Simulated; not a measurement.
# Ge2H7BrO: molecular dynamics (part 1 of 5)

The run: molecular dynamics of Ge2H7BrO. Method and program: RHF/def2-SVP.

It belongs to a series of runs on one base structure; here: dynamics from the highest image of the converged band.

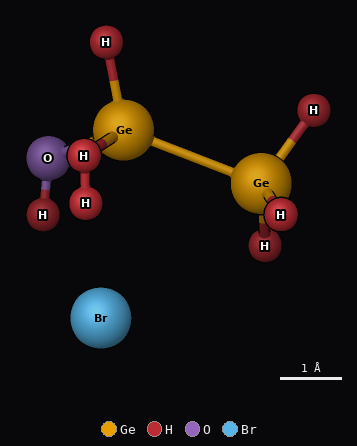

Fig. 1: The input geometry (ball-and-stick view, seen on its broad side). Sticks mark near contacts. Bond lengths as drawn: Ge–Ge 2.46 Å, Ge–H 1.52 to 1.87 Å, Ge–O 1.72 Å, H–H 0.82 Å and H–O 0.95 Å.

**Input file**
```yaml
crystal:
  periodic: [false, false, false]
  atoms:
    - { symbol: Ge, position_ang: [-0.035728, -0.081776, -0.148902] }
    - { symbol: H, position_ang: [0.062037, 0.287015, 1.68446] }
    - { symbol: Ge, position_ang: [2.287384, -0.022126, -0.960766] }
    - { symbol: H, position_ang: [2.621844, -1.394484, -1.516181] }
    - { symbol: H, position_ang: [2.281231, 1.034045, -2.079491] }
    - { symbol: H, position_ang: [3.165644, 0.441143, 0.19103] }
    - { symbol: H, position_ang: [-0.960041, 1.132595, -0.266871] }
    - { symbol: O, position_ang: [-1.069129, -1.453955, -0.273791] }
    - { symbol: H, position_ang: [-0.666436, -2.264985, 0.025062] }
    - { symbol: Br, position_ang: [1.461373, -2.278312, 1.665429] }
    - { symbol: H, position_ang: [0.45372, -0.430861, 1.78742] }
basis:
  gaussian: { orbitals: def2-SVP }
hamiltonian:
  xc: hf
md:
  timestep: 0.5
  n_steps: 200
  ensemble: nve
  temperature: 100.0
  initial_velocities: maxwell_boltzmann
  seed: 4025
```

Command:
```bash
dft run input.yaml --threads 4 --pin off --max-ram 5120MiB --backend cpu --events-out ev --progress --plain --runs-dir out
```

**Log**
```
Engine: dft, aarch64-unknown-linux-gnu
Functional definition: HF
  exchange = exact_x
  correlation = 0
1531 factors; integrals over basis functions are off by at most 5.1e-4 eV
mean field evaluation 1: about -185064.7860 eV, gradient 3.7e1 eV
mean field evaluation 2: about -185064.8256 eV, gradient 3.7e1 eV
mean field evaluation 4: about -185068.4035 eV, gradient 3.3e0 eV
mean field evaluation 8: about -185068.4479 eV, gradient 6.0e-2 eV
mean field -185068.44789764 eV, -6801.1400163389 hartree, gradient 2.6e-5 eV, S^2 0.000000; 0 other end points of the search recorded, 0 dependent functions left out
the calculation of the forces begins
reference -185068.44789764 eV, -6801.1400163389 hartree; 57, 57 occupied and 88, 88 virtual orbitals, 1531 factors
md step     0: t =     0.00 fs  T =   100.0 K  F+E_penalty+E_count = -185068.44789764 eV  E_kin = 0.116334 eV  conserved = -185068.33156364 eV  (34 SCF iters)
these checks for a lower state are left out or cut short: starts, cluster_reference, orbital_swaps, neighbouring_geometries, increment
1531 factors; integrals over basis functions are off by at most 4.9e-4 eV
mean field evaluation 16: about -185068.4463 eV, gradient 1.8e-4 eV
mean field -185068.44626204 eV, -6801.1399562316 hartree, gradient 1.1e-5 eV, S^2 0.000000; 0 other end points of the search recorded, 0 dependent functions left out
the calculation of the forces begins
reference -185068.44626204 eV, -6801.1399562316 hartree; 57, 57 occupied and 88, 88 virtual orbitals, 1531 factors
md step     1: t =     0.50 fs  T =    98.6 K  F+E_penalty+E_count = -185068.44626204 eV  E_kin = 0.114730 eV  conserved = -185068.33153217 eV  (35 SCF iters)
[... from here on the SCF iterations and repeated set-up lines of each step are left out, up to the last step ...]
md step     2: t =     1.00 fs  T =    94.8 K  F+E_penalty+E_count = -185068.44172254 eV  E_kin = 0.110260 eV  conserved = -185068.33146302 eV  (35 SCF iters)
md step     3: t =     1.50 fs  T =    89.4 K  F+E_penalty+E_count = -185068.43533687 eV  E_kin = 0.103955 eV  conserved = -185068.33138216 eV  (35 SCF iters)
md step     4: t =     2.00 fs  T =    83.4 K  F+E_penalty+E_count = -185068.42835178 eV  E_kin = 0.097035 eV  conserved = -185068.33131655 eV  (35 SCF iters)
md step     5: t =     2.50 fs  T =    77.8 K  F+E_penalty+E_count = -185068.42178641 eV  E_kin = 0.090504 eV  conserved = -185068.33128275 eV  (27 SCF iters)
md step     6: t =     3.00 fs  T =    73.0 K  F+E_penalty+E_count = -185068.41616953 eV  E_kin = 0.084887 eV  conserved = -185068.33128241 eV  (27 SCF iters)
md step     7: t =     3.50 fs  T =    68.9 K  F+E_penalty+E_count = -185068.41151386 eV  E_kin = 0.080211 eV  conserved = -185068.33130247 eV  (27 SCF iters)
md step     8: t =     4.00 fs  T =    65.5 K  F+E_penalty+E_count = -185068.40751758 eV  E_kin = 0.076195 eV  conserved = -185068.33132251 eV  (27 SCF iters)
md step     9: t =     4.50 fs  T =    62.4 K  F+E_penalty+E_count = -185068.40387951 eV  E_kin = 0.072554 eV  conserved = -185068.33132559 eV  (27 SCF iters)
md step    10: t =     5.00 fs  T =    59.5 K  F+E_penalty+E_count = -185068.40055494 eV  E_kin = 0.069246 eV  conserved = -185068.33130893 eV  (27 SCF iters)
md step    11: t =     5.50 fs  T =    57.2 K  F+E_penalty+E_count = -185068.39779523 eV  E_kin = 0.066509 eV  conserved = -185068.33128639 eV  (26 SCF iters)
md step    12: t =     6.00 fs  T =    55.6 K  F+E_penalty+E_count = -185068.39593681 eV  E_kin = 0.064657 eV  conserved = -185068.33127937 eV  (26 SCF iters)
md step    13: t =     6.50 fs  T =    54.8 K  F+E_penalty+E_count = -185068.39507587 eV  E_kin = 0.063774 eV  conserved = -185068.33130153 eV  (26 SCF iters)
md step    14: t =     7.00 fs  T =    54.6 K  F+E_penalty+E_count = -185068.39486353 eV  E_kin = 0.063516 eV  conserved = -185068.33134750 eV  (26 SCF iters)
md step    15: t =     7.50 fs  T =    54.3 K  F+E_penalty+E_count = -185068.39458879 eV  E_kin = 0.063193 eV  conserved = -185068.33139539 eV  (27 SCF iters)
md step    16: t =     8.00 fs  T =    53.4 K  F+E_penalty+E_count = -185068.39351448 eV  E_kin = 0.062095 eV  conserved = -185068.33141981 eV  (27 SCF iters)
md step    17: t =     8.50 fs  T =    51.5 K  F+E_penalty+E_count = -185068.39126333 eV  E_kin = 0.059856 eV  conserved = -185068.33140731 eV  (27 SCF iters)
md step    18: t =     9.00 fs  T =    48.7 K  F+E_penalty+E_count = -185068.38803035 eV  E_kin = 0.056669 eV  conserved = -185068.33136159 eV  (27 SCF iters)
md step    19: t =     9.50 fs  T =    45.8 K  F+E_penalty+E_count = -185068.38452858 eV  E_kin = 0.053228 eV  conserved = -185068.33130016 eV  (27 SCF iters)
md step    20: t =    10.00 fs  T =    43.4 K  F+E_penalty+E_count = -185068.38171886 eV  E_kin = 0.050473 eV  conserved = -185068.33124569 eV  (26 SCF iters)
md step    21: t =    10.50 fs  T =    42.3 K  F+E_penalty+E_count = -185068.38045693 eV  E_kin = 0.049241 eV  conserved = -185068.33121634 eV  (26 SCF iters)
md step    22: t =    11.00 fs  T =    43.0 K  F+E_penalty+E_count = -185068.38119935 eV  E_kin = 0.049978 eV  conserved = -185068.33122151 eV  (26 SCF iters)
md step    23: t =    11.50 fs  T =    45.2 K  F+E_penalty+E_count = -185068.38386101 eV  E_kin = 0.052603 eV  conserved = -185068.33125790 eV  (35 SCF iters)
md step    24: t =    12.00 fs  T =    48.6 K  F+E_penalty+E_count = -185068.38787143 eV  E_kin = 0.056561 eV  conserved = -185068.33131049 eV  (27 SCF iters)
md step    25: t =    12.50 fs  T =    52.5 K  F+E_penalty+E_count = -185068.39240757 eV  E_kin = 0.061048 eV  conserved = -185068.33135996 eV  (27 SCF iters)
md step    26: t =    13.00 fs  T =    56.1 K  F+E_penalty+E_count = -185068.39670091 eV  E_kin = 0.065311 eV  conserved = -185068.33139022 eV  (27 SCF iters)
md step    27: t =    13.50 fs  T =    59.2 K  F+E_penalty+E_count = -185068.40027768 eV  E_kin = 0.068880 eV  conserved = -185068.33139801 eV  (27 SCF iters)
md step    28: t =    14.00 fs  T =    61.6 K  F+E_penalty+E_count = -185068.40300525 eV  E_kin = 0.071612 eV  conserved = -185068.33139352 eV  (26 SCF iters)
md step    29: t =    14.50 fs  T =    63.2 K  F+E_penalty+E_count = -185068.40494092 eV  E_kin = 0.073551 eV  conserved = -185068.33139028 eV  (26 SCF iters)
md step    30: t =    15.00 fs  T =    64.2 K  F+E_penalty+E_count = -185068.40612448 eV  E_kin = 0.074729 eV  conserved = -185068.33139502 eV  (26 SCF iters)
md step    31: t =    15.50 fs  T =    64.5 K  F+E_penalty+E_count = -185068.40648580 eV  E_kin = 0.075085 eV  conserved = -185068.33140042 eV  (26 SCF iters)
md step    32: t =    16.00 fs  T =    64.1 K  F+E_penalty+E_count = -185068.40594630 eV  E_kin = 0.074553 eV  conserved = -185068.33139379 eV  (27 SCF iters)
md step    33: t =    16.50 fs  T =    63.0 K  F+E_penalty+E_count = -185068.40461077 eV  E_kin = 0.073243 eV  conserved = -185068.33136751 eV  (27 SCF iters)
md step    34: t =    17.00 fs  T =    61.5 K  F+E_penalty+E_count = -185068.40288389 eV  E_kin = 0.071558 eV  conserved = -185068.33132593 eV  (27 SCF iters)
md step    35: t =    17.50 fs  T =    60.3 K  F+E_penalty+E_count = -185068.40140712 eV  E_kin = 0.070124 eV  conserved = -185068.33128299 eV  (27 SCF iters)
md step    36: t =    18.00 fs  T =    59.8 K  F+E_penalty+E_count = -185068.40084633 eV  E_kin = 0.069592 eV  conserved = -185068.33125453 eV  (27 SCF iters)
md step    37: t =    18.50 fs  T =    60.5 K  F+E_penalty+E_count = -185068.40164903 eV  E_kin = 0.070399 eV  conserved = -185068.33125009 eV  (27 SCF iters)
md step    38: t =    19.00 fs  T =    62.4 K  F+E_penalty+E_count = -185068.40389313 eV  E_kin = 0.072624 eV  conserved = -185068.33126951 eV  (27 SCF iters)
md step    39: t =    19.50 fs  T =    65.3 K  F+E_penalty+E_count = -185068.40728453 eV  E_kin = 0.075980 eV  conserved = -185068.33130451 eV  (27 SCF iters)
md step    40: t =    20.00 fs  T =    68.7 K  F+E_penalty+E_count = -185068.41128371 eV  E_kin = 0.079940 eV  conserved = -185068.33134356 eV  (27 SCF iters)
md step    41: t =    20.50 fs  T =    72.1 K  F+E_penalty+E_count = -185068.41528982 eV  E_kin = 0.083915 eV  conserved = -185068.33137522 eV  (27 SCF iters)
md step    42: t =    21.00 fs  T =    75.1 K  F+E_penalty+E_count = -185068.41881045 eV  E_kin = 0.087417 eV  conserved = -185068.33139393 eV  (27 SCF iters)
md step    43: t =    21.50 fs  T =    77.5 K  F+E_penalty+E_count = -185068.42155416 eV  E_kin = 0.090154 eV  conserved = -185068.33139982 eV  (27 SCF iters)
md step    44: t =    22.00 fs  T =    79.1 K  F+E_penalty+E_count = -185068.42342922 eV  E_kin = 0.092031 eV  conserved = -185068.33139850 eV  (27 SCF iters)
md step    45: t =    22.50 fs  T =    80.0 K  F+E_penalty+E_count = -185068.42446024 eV  E_kin = 0.093065 eV  conserved = -185068.33139571 eV  (26 SCF iters)
md step    46: t =    23.00 fs  T =    80.2 K  F+E_penalty+E_count = -185068.42469071 eV  E_kin = 0.093296 eV  conserved = -185068.33139488 eV  (26 SCF iters)
md step    47: t =    23.50 fs  T =    79.7 K  F+E_penalty+E_count = -185068.42414521 eV  E_kin = 0.092755 eV  conserved = -185068.33139071 eV  (26 SCF iters)
md step    48: t =    24.00 fs  T =    78.7 K  F+E_penalty+E_count = -185068.42290556 eV  E_kin = 0.091531 eV  conserved = -185068.33137466 eV  (26 SCF iters)
md step    49: t =    24.50 fs  T =    77.3 K  F+E_penalty+E_count = -185068.42123700 eV  E_kin = 0.089894 eV  conserved = -185068.33134288 eV  (27 SCF iters)
md step    50: t =    25.00 fs  T =    75.9 K  F+E_penalty+E_count = -185068.41964277 eV  E_kin = 0.088341 eV  conserved = -185068.33130208 eV  (37 SCF iters)
md step    51: t =    25.50 fs  T =    75.2 K  F+E_penalty+E_count = -185068.41875747 eV  E_kin = 0.087489 eV  conserved = -185068.33126824 eV  (27 SCF iters)
md step    52: t =    26.00 fs  T =    75.5 K  F+E_penalty+E_count = -185068.41910259 eV  E_kin = 0.087845 eV  conserved = -185068.33125806 eV  (27 SCF iters)
md step    53: t =    26.50 fs  T =    77.0 K  F+E_penalty+E_count = -185068.42083123 eV  E_kin = 0.089552 eV  conserved = -185068.33127947 eV  (27 SCF iters)
md step    54: t =    27.00 fs  T =    79.3 K  F+E_penalty+E_count = -185068.42360615 eV  E_kin = 0.092279 eV  conserved = -185068.33132693 eV  (27 SCF iters)
md step    55: t =    27.50 fs  T =    81.9 K  F+E_penalty+E_count = -185068.42668746 eV  E_kin = 0.095305 eV  conserved = -185068.33138284 eV  (27 SCF iters)
md step    56: t =    28.00 fs  T =    84.0 K  F+E_penalty+E_count = -185068.42919970 eV  E_kin = 0.097773 eV  conserved = -185068.33142673 eV  (34 SCF iters)
md step    57: t =    28.50 fs  T =    85.1 K  F+E_penalty+E_count = -185068.43045043 eV  E_kin = 0.099006 eV  conserved = -185068.33144433 eV  (34 SCF iters)
md step    58: t =    29.00 fs  T =    84.9 K  F+E_penalty+E_count = -185068.43015424 eV  E_kin = 0.098721 eV  conserved = -185068.33143344 eV  (35 SCF iters)
md step    59: t =    29.50 fs  T =    83.4 K  F+E_penalty+E_count = -185068.42847079 eV  E_kin = 0.097068 eV  conserved = -185068.33140296 eV  (35 SCF iters)
md step    60: t =    30.00 fs  T =    81.2 K  F+E_penalty+E_count = -185068.42586878 eV  E_kin = 0.094502 eV  conserved = -185068.33136685 eV  (27 SCF iters)
md step    61: t =    30.50 fs  T =    78.7 K  F+E_penalty+E_count = -185068.42290667 eV  E_kin = 0.091569 eV  conserved = -185068.33133801 eV  (27 SCF iters)
md step    62: t =    31.00 fs  T =    76.3 K  F+E_penalty+E_count = -185068.42003695 eV  E_kin = 0.088715 eV  conserved = -185068.33132184 eV  (26 SCF iters)
md step    63: t =    31.50 fs  T =    74.1 K  F+E_penalty+E_count = -185068.41751886 eV  E_kin = 0.086204 eV  conserved = -185068.33131533 eV  (26 SCF iters)
md step    64: t =    32.00 fs  T =    72.3 K  F+E_penalty+E_count = -185068.41546274 eV  E_kin = 0.084153 eV  conserved = -185068.33130995 eV  (26 SCF iters)
md step    65: t =    32.50 fs  T =    71.1 K  F+E_penalty+E_count = -185068.41395877 eV  E_kin = 0.082660 eV  conserved = -185068.33129866 eV  (26 SCF iters)
md step    66: t =    33.00 fs  T =    70.4 K  F+E_penalty+E_count = -185068.41318304 eV  E_kin = 0.081901 eV  conserved = -185068.33128217 eV  (27 SCF iters)
md step    67: t =    33.50 fs  T =    70.6 K  F+E_penalty+E_count = -185068.41338508 eV  E_kin = 0.082115 eV  conserved = -185068.33126980 eV  (27 SCF iters)
md step    68: t =    34.00 fs  T =    71.8 K  F+E_penalty+E_count = -185068.41474599 eV  E_kin = 0.083472 eV  conserved = -185068.33127350 eV  (27 SCF iters)
md step    69: t =    34.50 fs  T =    73.8 K  F+E_penalty+E_count = -185068.41719774 eV  E_kin = 0.085898 eV  conserved = -185068.33129955 eV  (27 SCF iters)
md step    70: t =    35.00 fs  T =    76.5 K  F+E_penalty+E_count = -185068.42033046 eV  E_kin = 0.088988 eV  conserved = -185068.33134294 eV  (27 SCF iters)
md step    71: t =    35.50 fs  T =    79.1 K  F+E_penalty+E_count = -185068.42346752 eV  E_kin = 0.092078 eV  conserved = -185068.33138967 eV  (26 SCF iters)
md step    72: t =    36.00 fs  T =    81.2 K  F+E_penalty+E_count = -185068.42588063 eV  E_kin = 0.094457 eV  conserved = -185068.33142412 eV  (27 SCF iters)
md step    73: t =    36.50 fs  T =    82.2 K  F+E_penalty+E_count = -185068.42703208 eV  E_kin = 0.095595 eV  conserved = -185068.33143693 eV  (27 SCF iters)
md step    74: t =    37.00 fs  T =    81.9 K  F+E_penalty+E_count = -185068.42672050 eV  E_kin = 0.095292 eV  conserved = -185068.33142820 eV  (27 SCF iters)
md step    75: t =    37.50 fs  T =    80.5 K  F+E_penalty+E_count = -185068.42508322 eV  E_kin = 0.093679 eV  conserved = -185068.33140446 eV  (27 SCF iters)
md step    76: t =    38.00 fs  T =    78.3 K  F+E_penalty+E_count = -185068.42250281 eV  E_kin = 0.091130 eV  conserved = -185068.33137259 eV  (27 SCF iters)
md step    77: t =    38.50 fs  T =    75.8 K  F+E_penalty+E_count = -185068.41949543 eV  E_kin = 0.088156 eV  conserved = -185068.33133905 eV  (37 SCF iters)
md step    78: t =    39.00 fs  T =    73.3 K  F+E_penalty+E_count = -185068.41660574 eV  E_kin = 0.085295 eV  conserved = -185068.33131029 eV  (26 SCF iters)
md step    79: t =    39.50 fs  T =    71.4 K  F+E_penalty+E_count = -185068.41430320 eV  E_kin = 0.083011 eV  conserved = -185068.33129176 eV  (26 SCF iters)
md step    80: t =    40.00 fs  T =    70.2 K  F+E_penalty+E_count = -185068.41289667 eV  E_kin = 0.081611 eV  conserved = -185068.33128524 eV  (26 SCF iters)
md step    81: t =    40.50 fs  T =    69.8 K  F+E_penalty+E_count = -185068.41250479 eV  E_kin = 0.081216 eV  conserved = -185068.33128834 eV  (27 SCF iters)
md step    82: t =    41.00 fs  T =    70.3 K  F+E_penalty+E_count = -185068.41308461 eV  E_kin = 0.081786 eV  conserved = -185068.33129865 eV  (27 SCF iters)
md step    83: t =    41.50 fs  T =    71.5 K  F+E_penalty+E_count = -185068.41446849 eV  E_kin = 0.083153 eV  conserved = -185068.33131539 eV  (27 SCF iters)
md step    84: t =    42.00 fs  T =    73.1 K  F+E_penalty+E_count = -185068.41637558 eV  E_kin = 0.085037 eV  conserved = -185068.33133887 eV  (27 SCF iters)
md step    85: t =    42.50 fs  T =    74.8 K  F+E_penalty+E_count = -185068.41841661 eV  E_kin = 0.087051 eV  conserved = -185068.33136553 eV  (27 SCF iters)
md step    86: t =    43.00 fs  T =    76.3 K  F+E_penalty+E_count = -185068.42015314 eV  E_kin = 0.088767 eV  conserved = -185068.33138663 eV  (27 SCF iters)
md step    87: t =    43.50 fs  T =    77.2 K  F+E_penalty+E_count = -185068.42123137 eV  E_kin = 0.089838 eV  conserved = -185068.33139370 eV  (28 SCF iters)
md step    88: t =    44.00 fs  T =    77.5 K  F+E_penalty+E_count = -185068.42152104 eV  E_kin = 0.090138 eV  conserved = -185068.33138290 eV  (28 SCF iters)
md step    89: t =    44.50 fs  T =    77.2 K  F+E_penalty+E_count = -185068.42116077 eV  E_kin = 0.089798 eV  conserved = -185068.33136257 eV  (27 SCF iters)
md step    90: t =    45.00 fs  T =    76.6 K  F+E_penalty+E_count = -185068.42044757 eV  E_kin = 0.089104 eV  conserved = -185068.33134358 eV  (27 SCF iters)
md step    91: t =    45.50 fs  T =    75.9 K  F+E_penalty+E_count = -185068.41967422 eV  E_kin = 0.088344 eV  conserved = -185068.33133000 eV  (27 SCF iters)
md step    92: t =    46.00 fs  T =    75.4 K  F+E_penalty+E_count = -185068.41906536 eV  E_kin = 0.087750 eV  conserved = -185068.33131579 eV  (27 SCF iters)
md step    93: t =    46.50 fs  T =    75.3 K  F+E_penalty+E_count = -185068.41886253 eV  E_kin = 0.087568 eV  conserved = -185068.33129403 eV  (27 SCF iters)
md step    94: t =    47.00 fs  T =    75.8 K  F+E_penalty+E_count = -185068.41942542 eV  E_kin = 0.088160 eV  conserved = -185068.33126573 eV  (28 SCF iters)
md step    95: t =    47.50 fs  T =    77.3 K  F+E_penalty+E_count = -185068.42119449 eV  E_kin = 0.089949 eV  conserved = -185068.33124513 eV  (27 SCF iters)
md step    96: t =    48.00 fs  T =    80.2 K  F+E_penalty+E_count = -185068.42448783 eV  E_kin = 0.093242 eV  conserved = -185068.33124562 eV  (27 SCF iters)
md step    97: t =    48.50 fs  T =    84.3 K  F+E_penalty+E_count = -185068.42929499 eV  E_kin = 0.098023 eV  conserved = -185068.33127162 eV  (28 SCF iters)
md step    98: t =    49.00 fs  T =    89.3 K  F+E_penalty+E_count = -185068.43520830 eV  E_kin = 0.103892 eV  conserved = -185068.33131619 eV  (27 SCF iters)
md step    99: t =    49.50 fs  T =    94.7 K  F+E_penalty+E_count = -185068.44152788 eV  E_kin = 0.110162 eV  conserved = -185068.33136568 eV  (28 SCF iters)
md step   100: t =    50.00 fs  T =    99.8 K  F+E_penalty+E_count = -185068.44747771 eV  E_kin = 0.116073 eV  conserved = -185068.33140446 eV  (27 SCF iters)
md step   101: t =    50.50 fs  T =   104.0 K  F+E_penalty+E_count = -185068.45245541 eV  E_kin = 0.121036 eV  conserved = -185068.33141901 eV  (28 SCF iters)
md step   102: t =    51.00 fs  T =   107.3 K  F+E_penalty+E_count = -185068.45624279 eV  E_kin = 0.124840 eV  conserved = -185068.33140318 eV  (27 SCF iters)
md step   103: t =    51.50 fs  T =   109.8 K  F+E_penalty+E_count = -185068.45908776 eV  E_kin = 0.127721 eV  conserved = -185068.33136688 eV  (28 SCF iters)
md step   104: t =    52.00 fs  T =   111.9 K  F+E_penalty+E_count = -185068.46155643 eV  E_kin = 0.130224 eV  conserved = -185068.33133213 eV  (28 SCF iters)
md step   105: t =    52.50 fs  T =   114.2 K  F+E_penalty+E_count = -185068.46418267 eV  E_kin = 0.132860 eV  conserved = -185068.33132233 eV  (38 SCF iters)
md step   106: t =    53.00 fs  T =   116.7 K  F+E_penalty+E_count = -185068.46711458 eV  E_kin = 0.135772 eV  conserved = -185068.33134235 eV  (27 SCF iters)
md step   107: t =    53.50 fs  T =   119.2 K  F+E_penalty+E_count = -185068.47005140 eV  E_kin = 0.138681 eV  conserved = -185068.33137058 eV  (27 SCF iters)
md step   108: t =    54.00 fs  T =   121.4 K  F+E_penalty+E_count = -185068.47257177 eV  E_kin = 0.141196 eV  conserved = -185068.33137584 eV  (28 SCF iters)
md step   109: t =    54.50 fs  T =   123.1 K  F+E_penalty+E_count = -185068.47460279 eV  E_kin = 0.143259 eV  conserved = -185068.33134387 eV  (27 SCF iters)
md step   110: t =    55.00 fs  T =   124.9 K  F+E_penalty+E_count = -185068.47663063 eV  E_kin = 0.145338 eV  conserved = -185068.33129225 eV  (27 SCF iters)
md step   111: t =    55.50 fs  T =   127.4 K  F+E_penalty+E_count = -185068.47944762 eV  E_kin = 0.148193 eV  conserved = -185068.33125506 eV  (29 SCF iters)
md step   112: t =    56.00 fs  T =   131.0 K  F+E_penalty+E_count = -185068.48362038 eV  E_kin = 0.152359 eV  conserved = -185068.33126149 eV  (28 SCF iters)
```

A run of the calculation behind this (11 atoms in its input) took 5.8 min on 4 threads of Arm Neoverse V2, with a peak memory of 0.46 GiB. The host was shared with other jobs. The program was a development build.
